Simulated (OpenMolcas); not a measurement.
**Single-point calculation of CHF2**

System: CHF2, multiplicity 2, SMILES F[CH]F.
Method: CASPT2/STO-3G (OpenMolcas 26.06).

The geometry comes from this level: PBE0-D4/def2-TZVP.

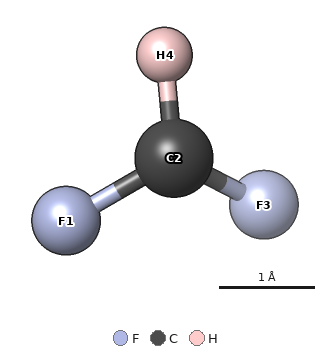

Figure 1. The structure (ball-and-stick view, seen at a tilt; atoms are numbered from 1 in the order of the input). Bond lengths as drawn: C–F 1.32 Å and C–H 1.09 Å.

The input:
```
* CHF2 CASPT2
&GATEWAY
BasLib=$CurrDir
Coord=input.xyz
Basis=STO-3G
Group=NoSym
&SEWARD
&RASSCF
FileOrb=$CurrDir/step2.RasOrb
Spin=2
Nactel=3 0 0
Inactive=11
Ras2=3
OrbListing=Nothing
&CASPT2
Imaginary=0.1
Frozen=3
```

File input.xyz:
```
4

F     -1.208200     0.264600    -0.141700
C      0.038600     0.063400     0.244400
F      0.433100    -1.166800    -0.029600
H      0.736500     0.838700    -0.073100
```

Launch command:
```bash
export MOLCAS_MEM=1860
pymolcas step3.inp > step3.log
```

What the program printed:
```
--- Start Module: gateway ---

                                              &GATEWAY

                       available to each process: 1.9 GB of memory, 1 thread

 Basis Set     1 Label: F.STO-3G
 Basis set is read from library:.
 basistype.tbl is not found

 Basis Set     2 Label: C.STO-3G
 Basis set is read from library:.
 basistype.tbl is not found

 Basis Set     3 Label: F.STO-3G
 Basis set is read from library:.
 basistype.tbl is not found

 Basis Set     4 Label: H.STO-3G
 Basis set is read from library:.
 basistype.tbl is not found

++    Symmetry information:
      ---------------------

                    Character Table for C1

                             E
                    a        1  x, y, xy, Rz, z, xz, Ry, yz, Rx, I
--

++    Basis set information:
      ----------------------

      Basis set label: F.STO-3G.........

      Electronic valence basis set:
      ------------------
      Associated Effective Charge   9.000000 au
      Associated Actual Charge      9.000000 au
      Nuclear Model: Point charge

      Shell  nPrim  nBasis  Cartesian Spherical Contaminant
         s       6       2        X
         p       3       1        X

      Basis set label: C.STO-3G.........

      Electronic valence basis set:
      ------------------
      Associated Effective Charge   6.000000 au
      Associated Actual Charge      6.000000 au
      Nuclear Model: Point charge

      Shell  nPrim  nBasis  Cartesian Spherical Contaminant
         s       6       2        X
         p       3       1        X

      Basis set label: F.STO-3G.........

      Electronic valence basis set:
      ------------------
      Associated Effective Charge   9.000000 au
      Associated Actual Charge      9.000000 au
      Nuclear Model: Point charge

      Shell  nPrim  nBasis  Cartesian Spherical Contaminant
         s       6       2        X
         p       3       1        X

      Basis set label: H.STO-3G.........

      Electronic valence basis set:
      ------------------
      Associated Effective Charge   1.000000 au
      Associated Actual Charge      1.000000 au
      Nuclear Model: Point charge

      Shell  nPrim  nBasis  Cartesian Spherical Contaminant
         s       3       1        X
--

++    Molecular structure info:
      -------------------------

                    ************************************************
                    **** Cartesian Coordinates / bohr, angstrom ****
                    ************************************************

     Center  Label                x              y              z                     x              y              z
        1      F1              -2.283167       0.500022      -0.267774             -1.208200       0.264600      -0.141700
        2      C2               0.072943       0.119809       0.461849              0.038600       0.063400       0.244400
        3      F3               0.818440      -2.204932      -0.055936              0.433100      -1.166800      -0.029600
        4      H4               1.391783       1.584913      -0.138139              0.736500       0.838700      -0.073100

                    ***************************************
                    *    InterNuclear Distances / bohr    *
                    ***************************************

               1 F1            2 C2            3 F3            4 H4
    1 F1       0.000000
    2 C2       2.495630        0.000000
    3 F3       4.120876        2.495654        0.000000
    4 H4       3.833935        2.060547        3.833851        0.000000

                    *******************************************
                    *    InterNuclear Distances / angstrom    *
                    *******************************************

               1 F1            2 C2            3 F3            4 H4
    1 F1       0.000000
    2 C2       1.320630        0.000000
    3 F3       2.180674        1.320643        0.000000
    4 H4       2.028831        1.090395        2.028786        0.000000

                    **************************************
                    *    Valence Bond Angles / degree    *
                    **************************************
                          Atom centers                 Phi
                      1 F1       2 C2       3 F3       111.30
                      1 F1       2 C2       4 H4       114.26
                      3 F3       2 C2       4 H4       114.25
--

            Nuclear Potential Energy             70.53826832 au

--- Stop Module: gateway /rc=_RC_ALL_IS_WELL_ ---

--- Start Module: seward ---

                                              &SEWARD

                       available to each process: 1.9 GB of memory, 1 thread

               SEWARD will generate:
                  Multipole Moment integrals up to order  2
                  Kinetic Energy integrals
                  Nuclear Attraction integrals (point charge)
                  One-Electron Hamiltonian integrals
                  Velocity integrals
                  Orbital angular momentum around ( -0.5009  -0.5755  -0.0146 )
                  Velocity quadrupole around ( -0.5009  -0.5755  -0.0146 )
                  Two-Electron Repulsion integrals

                   Integrals are discarded if absolute value <: 1.00E-14
                   Integral cutoff threshold is set to       <: 1.00E-16

            Nuclear Potential Energy             70.53826832 au

      Basis set specifications :
      Symmetry species         a
      Basis functions           16

--- Stop Module: seward /rc=_RC_ALL_IS_WELL_ ---

--- Start Module: rasscf ---

                                              &RASSCF

                       available to each process: 1.9 GB of memory, 1 thread

      Header of the ONEINT file:
      --------------------------

      OrdInt status: non-squared

      Cartesian coordinates in angstrom:
      -----------------------------------------------------
      No.  Label        X            Y            Z
      -----------------------------------------------------
       1   F1        -1.20820000   0.26460000  -0.14170000
       2   C2         0.03860000   0.06340000   0.24440000
       3   F3         0.43310000  -1.16680000  -0.02960000
       4   H4         0.73650000   0.83870000  -0.07310000
      -----------------------------------------------------
      Nuclear repulsion energy =   70.53826832

++    Wave function specifications:
      -----------------------------

      Number of closed shell electrons          22
      Number of electrons in active shells       3
      Max number of holes in RAS1 space          0
      Max nr of electrons in RAS3 space          0
      Number of inactive orbitals               11
      Number of active orbitals                  3
      Number of secondary orbitals               2
      Spin quantum number                      0.5
      State symmetry                             1
--

++    Orbital specifications:
      -----------------------

      Symmetry species                           1
                                                 a
      Frozen orbitals                            0
      Inactive orbitals                         11
      Active orbitals                            3
      RAS1 orbitals                              0
      RAS2 orbitals                              3
      RAS3 orbitals                              0
      Secondary orbitals                         2
      Deleted orbitals                           0
      Number of basis functions                 16
--

++    CI expansion specifications:
      ----------------------------

      Number of CSFs                             8
      Number of determinants                     9
      Number of root(s) required                 1
      Root chosen for geometry opt.              1
      CI root used                               1

      highest root included in the CI            1
      max. size of the explicit Hamiltonian      8
--

++    Optimization specifications:
      ----------------------------

      RASSCF algorithm: Conventional
      Maximum number of macro iterations       200
      Maximum number of SX iterations          100
      Threshold for RASSCF energy            1.000E-08
      Threshold for max MO rotation          1.000E-01
      Threshold for max BLB element          1.000E-04
      Level shift parameter                  5.000E-01
      Make Quasi-Newton update
--

      The MO-coefficients are taken from the file:
      step2.RasOrb
      Title: RASSCF average (pseudo-natural) orbitals

      Total molecular charge    0.00

      ************************************************************************************************************************
      *                                            Wave function control section                                             *
      ************************************************************************************************************************

                                         RASSCF iterations: Energy and convergence statistics
                                         ----------------------------------------------------

          iter iter root      energy       change     param      element    value   shift minimum  type update hh:mm:ss
 Nr of preliminary CI iterations:   1
        1   1    3    1  -234.01569073    0.00E+00   3.36E-06   10  15 1 -2.28E-06   0.05   0.00    SX    NO    0:00:00
        2   1    2    1  -234.01569073   -1.49E-11   1.06E-06   10  15 1 -1.11E-06   0.05   0.00    SX    NO    0:00:00
        3   1    2    1  -234.01569073   -2.53E-12   3.40E-07    8  16 1  5.66E-07   0.05   0.00    SX    NO    0:00:00
        4   1    2    1  -234.01569073   -1.42E-13  -2.31E-07    8  16 1  2.88E-07   0.05   0.00    SX    NO    0:00:00
      Convergence after  4 iterations
        5   1    2    1  -234.01569073   -4.83E-13  -2.31E-07    8  16 1  1.48E-07   0.05   0.00    SX    NO    0:00:00

      ************************************************************************************************************************
                                                      Wave function printout:
                       occupation of active orbitals, and spin coupling of open shells (u,d: Spin up or down)
      ************************************************************************************************************************

      Note: transformation to natural orbitals
      has been made, which may change the order of the CSFs.

      printout of CI-coefficients larger than  0.05 for root  1
      energy=    -234.015691
      conf/sym  111     Coeff  Weight
             1  2u0   0.99505 0.99013
             8  0u2   0.08828 0.00779

      Natural orbitals and occupation numbers for root  1
      sym 1:   1.981856   0.999895   0.018249

      ************************************************************************************************************************
      *                                                    Final results                                                     *
      ************************************************************************************************************************

++    Final optimization conditions:
      ------------------------------

      Average CI energy                            -234.01569073
      RASSCF energy for state  1                   -234.01569073
      Super-CI energy                                -0.00000000
      RASSCF energy change                           -0.00000000
      Max change in MO coefficients              -1.807E-07
      Max non-diagonal density matrix element    -2.315E-07
      Maximum BLB matrix element                  1.478E-07
      (orbital pair   8,  16 in symmetry   1)
      Norm of electronic gradient            2.358E-07
--

      Final state energy(ies):
      ------------------------

::    RASSCF root number  1 Total energy:   -234.01569073
      Von Neumann Entropy (Root   1) =  0.57488

      Mulliken population analysis for root number:  1
      -----------------------------------------------

++    Molecular charges:
      ------------------

      Mulliken charges per centre
      ---------------------------

                F1      C2      F3      H4
      Total    9.1416  5.7712  9.1416  0.9456

      N-E     -0.1416  0.2288 -0.1416  0.0544

      Total electronic charge=   25.000000

      Total            charge=   -0.000000
--

      Expectation values of various properties for root number:  1
      -----------------------------------------------------------

++    Molecular properties:
      ---------------------

      Charge (e):
                      =   -0.0000
      Dipole Moment (debye):
      Origin of the operator (angstrom)=   -0.2651   -0.3046   -0.0078
                   X=  5.9796E-01               Y=  6.9060E-01               Z=  6.2286E-02           Total=  9.1562E-01
      Quadrupole Moment (debye*angstrom):
      Origin of the operator (angstrom)=   -0.2651   -0.3046   -0.0078
                  XX= -1.4300E+01              XY=  1.2296E+00              XZ= -2.3020E-01              YY= -1.3988E+01
                  YZ= -1.1783E-01              ZZ= -1.3523E+01
      In traceless form (debye*angstrom)
                  XX= -5.4513E-01              XY=  1.8444E+00              XZ= -3.4531E-01              YY= -7.6299E-02
                  YZ= -1.7675E-01              ZZ=  6.2143E-01
--

      Mulliken spin population analysis for root number:  1
      ---------------------------------------------------

++    Molecular charges:
      ------------------

      Mulliken spin population per centre
      ---------------------------

                F1      C2      F3      H4
      Total    0.0857  0.8511  0.0857 -0.0226

      Total electronic spin=    1.000000
--

      Average orbitals are written to the RASORB file
      Natural orbitals for root   1 are written to the RASORB.1 file
      Spin density orbitals for root   1 are written to the SPDORB.1 file

--- Stop Module: rasscf /rc=_RC_ALL_IS_WELL_ ---
--- Module rasscf spent 1 second ---

--- Start Module: caspt2 ---

                                              &CASPT2

                       available to each process: 1.9 GB of memory, 1 thread

 ###############################################################################
 ###    WARNING: User changed nr of frozen orbitals.                         ###
 ###############################################################################

++    Wave function specifications:
      -----------------------------

      Number of closed shell electrons          16
      Number of electrons in active shells       3
      Max number of holes in RAS1 space          0
      Max number of electrons in RAS3 space      0
      Number of inactive orbitals                8
      Number of active orbitals                  3
      Number of secondary orbitals               2
      Spin quantum number                      0.5
      State symmetry                             1
      Number of CSFs                             8
      Number of CASSCF root(s) available         1
      CASPT2 state passed to geometry opt.       1
      A file JOBMIX will be created
      This is a CASSCF or RASSCF reference function
--

++    Orbital specifications:
      -----------------------

      Symmetry species                           1
                                                 a
      Frozen orbitals                            3
      Inactive orbitals                          8
      Active orbitals                            3
      Secondary orbitals                         2
      Deleted orbitals                           0
      Number of basis functions                 16
--

++    CASPT2 specifications:
      ----------------------

      Type of calculation                        SS-CASPT2
      Fock operator                              state-specific
      IPEA shift                                 0.25
      Real shift                                 0.00
      Imaginary shift                            0.10
      The input orbitals will be transformed to quasi-canonical
--

--------------------------------------------------------------------------------
 Estimated memory requirements:
  POLY3 :                   250248
  RHS:                      251148
  SIGMA :                   251152
  PRPCTL:                        0
 Available workspace:    232490946

++ CASPT2 computation for group   1

********************************************************************************
 Multi-State initialization phase begins for group   1
--------------------------------------------------------------------------------
********************************************************************************
 Compute H0 matrices for state    1
--------------------------------------------------------------------------------
--------------------------------------------------------------------------------
 H0 matrices have been computed.

********************************************************************************
  CASPT2 EQUATION SOLUTION
--------------------------------------------------------------------------------

  Total nr of CASPT2 parameters:
   Before reduction:        1495
   After  reduction:        1166

 Variance of |WF0>:       0.1645906428

 The contributions to the second order correlation energy in atomic units.
-----------------------------------------------------------------------------------------------------------------------------
  IT.      VJTU        VJTI        ATVX        AIVX        VJAI        BVAT        BJAT        BJAI        TOTAL       RNORM
-----------------------------------------------------------------------------------------------------------------------------
   1    -0.000440   -0.001472   -0.000194   -0.004083   -0.021234   -0.001017   -0.002636   -0.032526   -0.063601    0.001847
   2    -0.000442   -0.001480   -0.000196   -0.004099   -0.021280   -0.001034   -0.002640   -0.032582   -0.063753    0.000118
   3    -0.000442   -0.001480   -0.000196   -0.004099   -0.021280   -0.001034   -0.002639   -0.032581   -0.063751    0.000011
-----------------------------------------------------------------------------------------------------------------------------

  FINAL CASPT2 RESULT:

      Reference energy:        -234.0156907324
      E2 (Non-variational):      -0.0637508392
      Shift correction:          -0.0001116127
      E2 (Variational):          -0.0638624519
      Total energy:            -234.0795531843
      Residual norm:              0.0000006313
      Reference weight:           0.97449

      Contributions to the CASPT2 correlation energy
      Active & Virtual Only:         -0.0012303348
      One Inactive Excited:          -0.0071803543
      Two Inactive Excited:          -0.0553401501

++ Denominators, etc.
--------------------------------------------------------------------------------------------------------------
 Report on small energy denominators, large coefficients, and large energy contributions.
CASE  SYMM ACTIVE-MIX  NON-ACTIVE INDICES          DENOMINATOR     RHS VALUE       COEFFICIENT     CONTRIBUTION
VJAIP    1  Mu1.0001  Se1.015 In1.008 In1.007       1.95710806      0.05497697     -0.02792307     -0.00153513
VJAIM    1  Mu1.0001  Se1.016 In1.008 In1.006       2.10014312      0.06016545     -0.02955346     -0.00177810
VJAIM    1  Mu1.0001  Se1.015 In1.008 In1.007       1.95710806     -0.07268783      0.03723198     -0.00270631
VJAIM    1  Mu1.0001  Se1.016 In1.011 In1.010       1.74250094      0.05232853     -0.02987126     -0.00156312
BJAIP    1  Se1.016 In1.006 Se1.016 In1.006         2.82931493      0.09800266     -0.03520104     -0.00344980
BJAIP    1  Se1.015 In1.006 Se1.016 In1.007         2.68627987     -0.10565389      0.04009465     -0.00423616
BJAIP    1  Se1.015 In1.007 Se1.015 In1.007         2.54324481      0.09933773     -0.03899915     -0.00387409
BJAIP    1  Se1.016 In1.011 Se1.016 In1.011         2.29198836      0.06512668     -0.02837285     -0.00184783
--

   (Skipping property calculation,
    use PROP keyword to activate)
--

  Total CASPT2 energies:
::    CASPT2 Root  1     Total energy:   -234.07955318

  A NEW JOBIPH FILE NAMED 'JOBMIX' IS PREPARED.
********************************************************************************
--- Stop Module: caspt2 /rc=_RC_ALL_IS_WELL_ ---

.##################.
.# Happy landing! #.
.##################.

    Timing: Wall=2.56 User=1.99 System=0.44
```

Summary:

- outcome: converged
- total energy: −234.079553 hartree
- CASSCF energy: −234.015691 hartree
- basis functions: 16
- hardware: 1 thread of Intel Xeon @ 2.50GHz (Skylake/Cascade Lake), 176 GiB of memory available, shared host
- wall time: 2.9 s
- peak memory: 0.37 GiB
